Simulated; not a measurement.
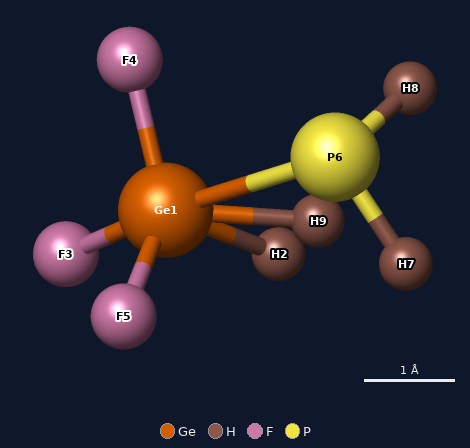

Figure 1. The structure as given in the input (ball-and-stick view, seen at a tilt; atoms are numbered from 1 in the order of the input). Sticks mark near contacts. Bond lengths as drawn: F–Ge 1.73 Å, Ge–H 1.71 to 1.75 Å, Ge–P 2.51 Å and H–P 1.43 Å.

# Molecular dynamics, with input and output: GePH$_{4}$F$_{3}$ (part 1 of 3)

GePH$_{4}$F$_{3}$, computed with RKS PBE0-D4/def2-SVP.

It belongs to a series of runs on one base structure; here: dynamics from the highest image of the converged band. Figures and captions count atoms from 1; the log counts them from 0 in places.

## Input
```yaml
crystal:
  periodic: [false, false, false]
  atoms:
    - { symbol: Ge, position_ang: [-0.290717, 0.045796, -0.0268] }
    - { symbol: H, position_ang: [0.053465, -0.509669, 1.592237] }
    - { symbol: F, position_ang: [1.426636, 0.086713, -0.249582] }
    - { symbol: F, position_ang: [-0.559397, 1.741828, -0.193229] }
    - { symbol: F, position_ang: [-0.610812, -1.1903, -1.186838] }
    - { symbol: P, position_ang: [-2.696099, -0.143724, 0.656261] }
    - { symbol: H, position_ang: [-2.721194, -1.454245, 1.224158] }
    - { symbol: H, position_ang: [-2.686972, 0.550906, 1.903502] }
    - { symbol: H, position_ang: [-1.020709, -0.439403, 1.440491] }
basis:
  gaussian: { orbitals: def2-SVP }
hamiltonian:
  xc: pbe0
  dispersion: d4
md:
  timestep: 0.5
  n_steps: 200
  ensemble: nve
  temperature: 300.0
  initial_velocities: maxwell_boltzmann
  seed: 2924
```

Run as:
```bash
dft run input.yaml --threads 4 --pin off --max-ram 5120MiB --backend cpu --events-out ev --progress --plain --runs-dir out
```

## What the program printed
```
Engine: dft, x86_64-unknown-linux-gnu
Functional definition: PBE0
  parameter a = 0.25
  parameter kappa = 0.804
  parameter beta = 0.06672455060314922
  exchange = (1 - a)*pbe_x(kappa = kappa, mu = beta*pi^2/3) + a*exact_x
  correlation = pbe_c(beta = beta)
1151 factors; integrals over basis functions are off by at most 3.2e-4 eV
mean field evaluation 1: about -73982.9951 eV, gradient 5.3e1 eV
mean field evaluation 2: about -73975.6527 eV, gradient 8.8e1 eV
mean field evaluation 4: about -73987.3013 eV, gradient 1.3e0 eV
mean field evaluation 8: about -73987.3260 eV, gradient 4.7e-2 eV
mean field -73987.32604531 eV, -2718.9840817542 hartree, gradient 5.3e-5 eV, S^2 0.000000; 0 other end points of the search recorded, 0 dependent functions left out
the calculation of the forces begins
reference -73987.32606873 eV, -2718.9840826150 hartree; 39, 39 occupied and 73, 73 virtual orbitals, 1151 factors
md step     0: t =     0.00 fs  T =   300.0 K  F+E_penalty+E_count = -73987.49365305 eV  E_kin = 0.271446 eV  conserved = -73987.22220705 eV  (26 SCF iters)
these checks for a lower state are left out or cut short: starts, cluster_reference, orbital_swaps, neighbouring_geometries, increment
1151 factors; integrals over basis functions are off by at most 3.2e-4 eV
mean field evaluation 16: about -73987.3015 eV, gradient 7.9e-1 eV
mean field -73987.32383417 eV, -2718.9840004964 hartree, gradient 1.5e-5 eV, S^2 0.000000; 0 other end points of the search recorded, 0 dependent functions left out
the calculation of the forces begins
reference -73987.32385759 eV, -2718.9840013569 hartree; 39, 39 occupied and 73, 73 virtual orbitals, 1151 factors
md step     1: t =     0.50 fs  T =   297.6 K  F+E_penalty+E_count = -73987.49149299 eV  E_kin = 0.269300 eV  conserved = -73987.22219300 eV  (31 SCF iters)
[... from here on the SCF iterations and repeated set-up lines of each step are left out, up to the last step ...]
md step     2: t =     1.00 fs  T =   290.9 K  F+E_penalty+E_count = -73987.48539483 eV  E_kin = 0.263245 eV  conserved = -73987.22214944 eV  (31 SCF iters)
md step     3: t =     1.50 fs  T =   280.7 K  F+E_penalty+E_count = -73987.47606739 eV  E_kin = 0.253985 eV  conserved = -73987.22208242 eV  (31 SCF iters)
md step     4: t =     2.00 fs  T =   268.1 K  F+E_penalty+E_count = -73987.46459004 eV  E_kin = 0.242589 eV  conserved = -73987.22200087 eV  (31 SCF iters)
md step     5: t =     2.50 fs  T =   254.6 K  F+E_penalty+E_count = -73987.45227152 eV  E_kin = 0.230356 eV  conserved = -73987.22191518 eV  (31 SCF iters)
md step     6: t =     3.00 fs  T =   241.7 K  F+E_penalty+E_count = -73987.44048874 eV  E_kin = 0.218654 eV  conserved = -73987.22183507 eV  (31 SCF iters)
md step     7: t =     3.50 fs  T =   230.7 K  F+E_penalty+E_count = -73987.43052695 eV  E_kin = 0.208757 eV  conserved = -73987.22176979 eV  (31 SCF iters)
md step     8: t =     4.00 fs  T =   222.9 K  F+E_penalty+E_count = -73987.42343540 eV  E_kin = 0.201709 eV  conserved = -73987.22172626 eV  (31 SCF iters)
md step     9: t =     4.50 fs  T =   219.1 K  F+E_penalty+E_count = -73987.41992032 eV  E_kin = 0.198212 eV  conserved = -73987.22170818 eV  (31 SCF iters)
md step    10: t =     5.00 fs  T =   219.5 K  F+E_penalty+E_count = -73987.42029011 eV  E_kin = 0.198576 eV  conserved = -73987.22171440 eV  (31 SCF iters)
md step    11: t =     5.50 fs  T =   224.1 K  F+E_penalty+E_count = -73987.42446900 eV  E_kin = 0.202728 eV  conserved = -73987.22174143 eV  (31 SCF iters)
md step    12: t =     6.00 fs  T =   232.4 K  F+E_penalty+E_count = -73987.43207164 eV  E_kin = 0.210291 eV  conserved = -73987.22178047 eV  (31 SCF iters)
md step    13: t =     6.50 fs  T =   243.9 K  F+E_penalty+E_count = -73987.44253892 eV  E_kin = 0.220718 eV  conserved = -73987.22182137 eV  (31 SCF iters)
md step    14: t =     7.00 fs  T =   258.0 K  F+E_penalty+E_count = -73987.45530035 eV  E_kin = 0.233445 eV  conserved = -73987.22185503 eV  (30 SCF iters)
md step    15: t =     7.50 fs  T =   274.1 K  F+E_penalty+E_count = -73987.46992417 eV  E_kin = 0.248049 eV  conserved = -73987.22187507 eV  (30 SCF iters)
md step    16: t =     8.00 fs  T =   292.1 K  F+E_penalty+E_count = -73987.48621285 eV  E_kin = 0.264329 eV  conserved = -73987.22188350 eV  (30 SCF iters)
md step    17: t =     8.50 fs  T =   312.0 K  F+E_penalty+E_count = -73987.50418887 eV  E_kin = 0.282298 eV  conserved = -73987.22189037 eV  (27 SCF iters)
md step    18: t =     9.00 fs  T =   333.8 K  F+E_penalty+E_count = -73987.52394909 eV  E_kin = 0.302033 eV  conserved = -73987.22191574 eV  (30 SCF iters)
md step    19: t =     9.50 fs  T =   357.4 K  F+E_penalty+E_count = -73987.54538184 eV  E_kin = 0.323397 eV  conserved = -73987.22198506 eV  (30 SCF iters)
md step    20: t =    10.00 fs  T =   382.0 K  F+E_penalty+E_count = -73987.56780170 eV  E_kin = 0.345679 eV  conserved = -73987.22212230 eV  (30 SCF iters)
md step    21: t =    10.50 fs  T =   405.9 K  F+E_penalty+E_count = -73987.58961176 eV  E_kin = 0.367272 eV  conserved = -73987.22233950 eV  (30 SCF iters)
md step    22: t =    11.00 fs  T =   426.1 K  F+E_penalty+E_count = -73987.60816116 eV  E_kin = 0.385540 eV  conserved = -73987.22262102 eV  (30 SCF iters, 3 dispersion substeps)
md step    23: t =    11.50 fs  T =   438.9 K  F+E_penalty+E_count = -73987.62000873 eV  E_kin = 0.397098 eV  conserved = -73987.22291048 eV  (30 SCF iters, 3 dispersion substeps)
md step    24: t =    12.00 fs  T =   440.6 K  F+E_penalty+E_count = -73987.62176965 eV  E_kin = 0.398655 eV  conserved = -73987.22311508 eV  (30 SCF iters, 3 dispersion substeps)
md step    25: t =    12.50 fs  T =   429.3 K  F+E_penalty+E_count = -73987.61151704 eV  E_kin = 0.388398 eV  conserved = -73987.22311872 eV  (30 SCF iters, 3 dispersion substeps)
md step    26: t =    13.00 fs  T =   406.3 K  F+E_penalty+E_count = -73987.59042477 eV  E_kin = 0.367587 eV  conserved = -73987.22283792 eV  (29 SCF iters, 3 dispersion substeps)
md step    27: t =    13.50 fs  T =   377.5 K  F+E_penalty+E_count = -73987.56387704 eV  E_kin = 0.341589 eV  conserved = -73987.22228774 eV  (30 SCF iters, 3 dispersion substeps)
md step    28: t =    14.00 fs  T =   353.1 K  F+E_penalty+E_count = -73987.54109081 eV  E_kin = 0.319470 eV  conserved = -73987.22162073 eV  (30 SCF iters, 3 dispersion substeps)
md step    29: t =    14.50 fs  T =   344.4 K  F+E_penalty+E_count = -73987.53274101 eV  E_kin = 0.311656 eV  conserved = -73987.22108521 eV  (30 SCF iters, 3 dispersion substeps)
md step    30: t =    15.00 fs  T =   360.7 K  F+E_penalty+E_count = -73987.54725754 eV  E_kin = 0.326359 eV  conserved = -73987.22089857 eV  (30 SCF iters, 3 dispersion substeps)
md step    31: t =    15.50 fs  T =   405.1 K  F+E_penalty+E_count = -73987.58762462 eV  E_kin = 0.366504 eV  conserved = -73987.22112095 eV  (31 SCF iters, 3 dispersion substeps)
md step    32: t =    16.00 fs  T =   474.0 K  F+E_penalty+E_count = -73987.65049075 eV  E_kin = 0.428861 eV  conserved = -73987.22162985 eV  (30 SCF iters, 3 dispersion substeps)
md step    33: t =    16.50 fs  T =   559.0 K  F+E_penalty+E_count = -73987.72796044 eV  E_kin = 0.505750 eV  conserved = -73987.22221087 eV  (31 SCF iters, 3 dispersion substeps)
md step    34: t =    17.00 fs  T =   650.0 K  F+E_penalty+E_count = -73987.81078638 eV  E_kin = 0.588104 eV  conserved = -73987.22268243 eV  (31 SCF iters, 3 dispersion substeps)
md step    35: t =    17.50 fs  T =   738.5 K  F+E_penalty+E_count = -73987.89118447 eV  E_kin = 0.668227 eV  conserved = -73987.22295727 eV  (27 SCF iters, 3 dispersion substeps)
md step    36: t =    18.00 fs  T =   819.2 K  F+E_penalty+E_count = -73987.96428296 eV  E_kin = 0.741247 eV  conserved = -73987.22303612 eV  (31 SCF iters, 3 dispersion substeps)
md step    37: t =    18.50 fs  T =   890.0 K  F+E_penalty+E_count = -73988.02824040 eV  E_kin = 0.805274 eV  conserved = -73987.22296654 eV  (31 SCF iters, 3 dispersion substeps)
md step    38: t =    19.00 fs  T =   951.3 K  F+E_penalty+E_count = -73988.08360462 eV  E_kin = 0.860799 eV  conserved = -73987.22280562 eV  (31 SCF iters, 3 dispersion substeps)
md step    39: t =    19.50 fs  T =  1005.6 K  F+E_penalty+E_count = -73988.13246526 eV  E_kin = 0.909864 eV  conserved = -73987.22260114 eV  (31 SCF iters, 3 dispersion substeps)
md step    40: t =    20.00 fs  T =  1055.8 K  F+E_penalty+E_count = -73988.17771302 eV  E_kin = 0.955327 eV  conserved = -73987.22238567 eV  (31 SCF iters, 3 dispersion substeps)
md step    41: t =    20.50 fs  T =  1105.6 K  F+E_penalty+E_count = -73988.22251045 eV  E_kin = 1.000332 eV  conserved = -73987.22217878 eV  (30 SCF iters, 3 dispersion substeps)
md step    42: t =    21.00 fs  T =  1158.2 K  F+E_penalty+E_count = -73988.26995513 eV  E_kin = 1.047963 eV  conserved = -73987.22199205 eV  (30 SCF iters, 3 dispersion substeps)
md step    43: t =    21.50 fs  T =  1216.8 K  F+E_penalty+E_count = -73988.32286524 eV  E_kin = 1.101030 eV  conserved = -73987.22183551 eV  (30 SCF iters, 3 dispersion substeps)
md step    44: t =    22.00 fs  T =  1284.1 K  F+E_penalty+E_count = -73988.38360227 eV  E_kin = 1.161878 eV  conserved = -73987.22172451 eV  (30 SCF iters, 3 dispersion substeps)
md step    45: t =    22.50 fs  T =  1361.8 K  F+E_penalty+E_count = -73988.45384540 eV  E_kin = 1.232169 eV  conserved = -73987.22167665 eV  (30 SCF iters, 3 dispersion substeps)
md step    46: t =    23.00 fs  T =  1450.6 K  F+E_penalty+E_count = -73988.53429296 eV  E_kin = 1.312573 eV  conserved = -73987.22172027 eV  (30 SCF iters, 3 dispersion substeps)
md step    47: t =    23.50 fs  T =  1549.9 K  F+E_penalty+E_count = -73988.62426974 eV  E_kin = 1.402387 eV  conserved = -73987.22188249 eV  (30 SCF iters, 3 dispersion substeps)
md step    48: t =    24.00 fs  T =  1656.9 K  F+E_penalty+E_count = -73988.72134881 eV  E_kin = 1.499169 eV  conserved = -73987.22217953 eV  (30 SCF iters, 3 dispersion substeps)
md step    49: t =    24.50 fs  T =  1766.7 K  F+E_penalty+E_count = -73988.82114902 eV  E_kin = 1.598546 eV  conserved = -73987.22260342 eV  (30 SCF iters, 3 dispersion substeps)
md step    50: t =    25.00 fs  T =  1872.7 K  F+E_penalty+E_count = -73988.91753784 eV  E_kin = 1.694437 eV  conserved = -73987.22310090 eV  (30 SCF iters, 3 dispersion substeps)
md step    51: t =    25.50 fs  T =  1967.2 K  F+E_penalty+E_count = -73989.00349553 eV  E_kin = 1.779929 eV  conserved = -73987.22356647 eV  (30 SCF iters, 3 dispersion substeps)
md step    52: t =    26.00 fs  T =  2043.4 K  F+E_penalty+E_count = -73989.07274233 eV  E_kin = 1.848891 eV  conserved = -73987.22385087 eV  (29 SCF iters, 3 dispersion substeps)
md step    53: t =    26.50 fs  T =  2097.8 K  F+E_penalty+E_count = -73989.12192782 eV  E_kin = 1.898112 eV  conserved = -73987.22381619 eV  (26 SCF iters, 3 dispersion substeps)
md step    54: t =    27.00 fs  T =  2132.1 K  F+E_penalty+E_count = -73989.15261384 eV  E_kin = 1.929203 eV  conserved = -73987.22341125 eV  (29 SCF iters, 3 dispersion substeps)
md step    55: t =    27.50 fs  T =  2154.1 K  F+E_penalty+E_count = -73989.17183970 eV  E_kin = 1.949081 eV  conserved = -73987.22275834 eV  (30 SCF iters, 3 dispersion substeps)
md step    56: t =    28.00 fs  T =  2175.0 K  F+E_penalty+E_count = -73989.19012595 eV  E_kin = 1.967973 eV  conserved = -73987.22215288 eV  (29 SCF iters, 3 dispersion substeps)
md step    57: t =    28.50 fs  T =  2205.1 K  F+E_penalty+E_count = -73989.21708538 eV  E_kin = 1.995174 eV  conserved = -73987.22191096 eV  (30 SCF iters, 3 dispersion substeps)
md step    58: t =    29.00 fs  T =  2248.7 K  F+E_penalty+E_count = -73989.25684497 eV  E_kin = 2.034688 eV  conserved = -73987.22215715 eV  (30 SCF iters, 3 dispersion substeps)
md step    59: t =    29.50 fs  T =  2302.7 K  F+E_penalty+E_count = -73989.30627547 eV  E_kin = 2.083544 eV  conserved = -73987.22273188 eV  (29 SCF iters, 3 dispersion substeps)
md step    60: t =    30.00 fs  T =  2358.4 K  F+E_penalty+E_count = -73989.35727616 eV  E_kin = 2.133958 eV  conserved = -73987.22331825 eV  (30 SCF iters, 3 dispersion substeps)
md step    61: t =    30.50 fs  T =  2406.8 K  F+E_penalty+E_count = -73989.40134421 eV  E_kin = 2.177682 eV  conserved = -73987.22366197 eV  (29 SCF iters, 3 dispersion substeps)
md step    62: t =    31.00 fs  T =  2442.0 K  F+E_penalty+E_count = -73989.43330859 eV  E_kin = 2.209607 eV  conserved = -73987.22370168 eV  (30 SCF iters, 3 dispersion substeps)
md step    63: t =    31.50 fs  T =  2463.3 K  F+E_penalty+E_count = -73989.45236441 eV  E_kin = 2.228829 eV  conserved = -73987.22353537 eV  (29 SCF iters, 3 dispersion substeps)
md step    64: t =    32.00 fs  T =  2472.8 K  F+E_penalty+E_count = -73989.46077363 eV  E_kin = 2.237466 eV  conserved = -73987.22330721 eV  (30 SCF iters, 3 dispersion substeps)
md step    65: t =    32.50 fs  T =  2474.2 K  F+E_penalty+E_count = -73989.46178963 eV  E_kin = 2.238669 eV  conserved = -73987.22312062 eV  (29 SCF iters, 3 dispersion substeps)
md step    66: t =    33.00 fs  T =  2470.2 K  F+E_penalty+E_count = -73989.45813285 eV  E_kin = 2.235130 eV  conserved = -73987.22300314 eV  (30 SCF iters, 3 dispersion substeps)
md step    67: t =    33.50 fs  T =  2463.0 K  F+E_penalty+E_count = -73989.45152508 eV  E_kin = 2.228596 eV  conserved = -73987.22292874 eV  (29 SCF iters, 3 dispersion substeps)
md step    68: t =    34.00 fs  T =  2453.7 K  F+E_penalty+E_count = -73989.44303681 eV  E_kin = 2.220184 eV  conserved = -73987.22285312 eV  (30 SCF iters, 3 dispersion substeps)
md step    69: t =    34.50 fs  T =  2443.6 K  F+E_penalty+E_count = -73989.43373559 eV  E_kin = 2.210995 eV  conserved = -73987.22274057 eV  (29 SCF iters, 3 dispersion substeps)
md step    70: t =    35.00 fs  T =  2434.3 K  F+E_penalty+E_count = -73989.42521208 eV  E_kin = 2.202634 eV  conserved = -73987.22257850 eV  (29 SCF iters, 3 dispersion substeps)
md step    71: t =    35.50 fs  T =  2428.6 K  F+E_penalty+E_count = -73989.41977830 eV  E_kin = 2.197402 eV  conserved = -73987.22237660 eV  (26 SCF iters, 3 dispersion substeps)
md step    72: t =    36.00 fs  T =  2429.4 K  F+E_penalty+E_count = -73989.42033198 eV  E_kin = 2.198172 eV  conserved = -73987.22215977 eV  (29 SCF iters, 3 dispersion substeps)
md step    73: t =    36.50 fs  T =  2440.3 K  F+E_penalty+E_count = -73989.42997552 eV  E_kin = 2.208014 eV  conserved = -73987.22196193 eV  (30 SCF iters, 3 dispersion substeps)
md step    74: t =    37.00 fs  T =  2464.2 K  F+E_penalty+E_count = -73989.45149227 eV  E_kin = 2.229672 eV  conserved = -73987.22181984 eV  (29 SCF iters, 3 dispersion substeps)
md step    75: t =    37.50 fs  T =  2503.3 K  F+E_penalty+E_count = -73989.48677907 eV  E_kin = 2.265010 eV  conserved = -73987.22176883 eV  (30 SCF iters, 3 dispersion substeps)
md step    76: t =    38.00 fs  T =  2558.0 K  F+E_penalty+E_count = -73989.53632008 eV  E_kin = 2.314490 eV  conserved = -73987.22182979 eV  (30 SCF iters, 3 dispersion substeps)
md step    77: t =    38.50 fs  T =  2626.8 K  F+E_penalty+E_count = -73989.59882514 eV  E_kin = 2.376813 eV  conserved = -73987.22201178 eV  (29 SCF iters, 3 dispersion substeps)
md step    78: t =    39.00 fs  T =  2706.4 K  F+E_penalty+E_count = -73989.67110060 eV  E_kin = 2.448799 eV  conserved = -73987.22230156 eV  (30 SCF iters, 3 dispersion substeps)
md step    79: t =    39.50 fs  T =  2791.3 K  F+E_penalty+E_count = -73989.74825843 eV  E_kin = 2.525599 eV  conserved = -73987.22265949 eV  (30 SCF iters, 3 dispersion substeps)
md step    80: t =    40.00 fs  T =  2874.9 K  F+E_penalty+E_count = -73989.82431879 eV  E_kin = 2.601301 eV  conserved = -73987.22301779 eV  (30 SCF iters, 3 dispersion substeps)
md step    81: t =    40.50 fs  T =  2950.8 K  F+E_penalty+E_count = -73989.89321495 eV  E_kin = 2.669923 eV  conserved = -73987.22329178 eV  (30 SCF iters, 3 dispersion substeps)
md step    82: t =    41.00 fs  T =  3013.5 K  F+E_penalty+E_count = -73989.95006614 eV  E_kin = 2.726671 eV  conserved = -73987.22339498 eV  (30 SCF iters, 3 dispersion substeps)
md step    83: t =    41.50 fs  T =  3060.4 K  F+E_penalty+E_count = -73989.99243657 eV  E_kin = 2.769154 eV  conserved = -73987.22328287 eV  (29 SCF iters, 3 dispersion substeps)
md step    84: t =    42.00 fs  T =  3092.4 K  F+E_penalty+E_count = -73990.02104016 eV  E_kin = 2.798055 eV  conserved = -73987.22298507 eV  (30 SCF iters, 3 dispersion substeps)
md step    85: t =    42.50 fs  T =  3113.0 K  F+E_penalty+E_count = -73990.03936404 eV  E_kin = 2.816743 eV  conserved = -73987.22262063 eV  (29 SCF iters, 3 dispersion substeps)
md step    86: t =    43.00 fs  T =  3127.3 K  F+E_penalty+E_count = -73990.05203541 eV  E_kin = 2.829674 eV  conserved = -73987.22236172 eV  (30 SCF iters, 3 dispersion substeps)
md step    87: t =    43.50 fs  T =  3139.0 K  F+E_penalty+E_count = -73990.06252206 eV  E_kin = 2.840192 eV  conserved = -73987.22233013 eV  (29 SCF iters, 3 dispersion substeps)
md step    88: t =    44.00 fs  T =  3148.7 K  F+E_penalty+E_count = -73990.07150865 eV  E_kin = 2.848995 eV  conserved = -73987.22251349 eV  (29 SCF iters, 3 dispersion substeps)
md step    89: t =    44.50 fs  T =  3154.6 K  F+E_penalty+E_count = -73990.07707074 eV  E_kin = 2.854300 eV  conserved = -73987.22277054 eV  (27 SCF iters, 3 dispersion substeps)
md step    90: t =    45.00 fs  T =  3153.8 K  F+E_penalty+E_count = -73990.07655825 eV  E_kin = 2.853628 eV  conserved = -73987.22292978 eV  (29 SCF iters, 3 dispersion substeps)
md step    91: t =    45.50 fs  T =  3145.3 K  F+E_penalty+E_count = -73990.06884564 eV  E_kin = 2.845941 eV  conserved = -73987.22290417 eV  (29 SCF iters, 3 dispersion substeps)
md step    92: t =    46.00 fs  T =  3130.6 K  F+E_penalty+E_count = -73990.05540600 eV  E_kin = 2.832674 eV  conserved = -73987.22273243 eV  (29 SCF iters, 3 dispersion substeps)
md step    93: t =    46.50 fs  T =  3113.4 K  F+E_penalty+E_count = -73990.03963503 eV  E_kin = 2.817099 eV  conserved = -73987.22253606 eV  (28 SCF iters, 3 dispersion substeps)
md step    94: t =    47.00 fs  T =  3097.4 K  F+E_penalty+E_count = -73990.02504976 eV  E_kin = 2.802619 eV  conserved = -73987.22243092 eV  (29 SCF iters, 3 dispersion substeps)
md step    95: t =    47.50 fs  T =  3084.8 K  F+E_penalty+E_count = -73990.01360918 eV  E_kin = 2.791151 eV  conserved = -73987.22245780 eV  (29 SCF iters, 3 dispersion substeps)
md step    96: t =    48.00 fs  T =  3075.3 K  F+E_penalty+E_count = -73990.00512783 eV  E_kin = 2.782552 eV  conserved = -73987.22257556 eV  (29 SCF iters, 3 dispersion substeps)
md step    97: t =    48.50 fs  T =  3067.1 K  F+E_penalty+E_count = -73989.99791433 eV  E_kin = 2.775217 eV  conserved = -73987.22269759 eV  (28 SCF iters, 3 dispersion substeps)
md step    98: t =    49.00 fs  T =  3058.4 K  F+E_penalty+E_count = -73989.99007546 eV  E_kin = 2.767328 eV  conserved = -73987.22274779 eV  (29 SCF iters, 3 dispersion substeps)
md step    99: t =    49.50 fs  T =  3048.1 K  F+E_penalty+E_count = -73989.98070186 eV  E_kin = 2.758010 eV  conserved = -73987.22269154 eV  (29 SCF iters, 3 dispersion substeps)
md step   100: t =    50.00 fs  T =  3037.0 K  F+E_penalty+E_count = -73989.97044433 eV  E_kin = 2.747904 eV  conserved = -73987.22254008 eV  (30 SCF iters, 3 dispersion substeps)
md step   101: t =    50.50 fs  T =  3027.2 K  F+E_penalty+E_count = -73989.96139085 eV  E_kin = 2.739054 eV  conserved = -73987.22233691 eV  (30 SCF iters, 3 dispersion substeps)
md step   102: t =    51.00 fs  T =  3021.9 K  F+E_penalty+E_count = -73989.95644131 eV  E_kin = 2.734304 eV  conserved = -73987.22213725 eV  (30 SCF iters, 3 dispersion substeps)
```

The PBE0-D4/def2-SVP dynamics run behind this (9 atoms in its input) took 5.4 min on 4 threads of Intel Xeon Platinum 8223CL (Skylake/Cascade Lake), with a peak memory of 0.3 GiB. The host was shared with other jobs. The program was a development build.
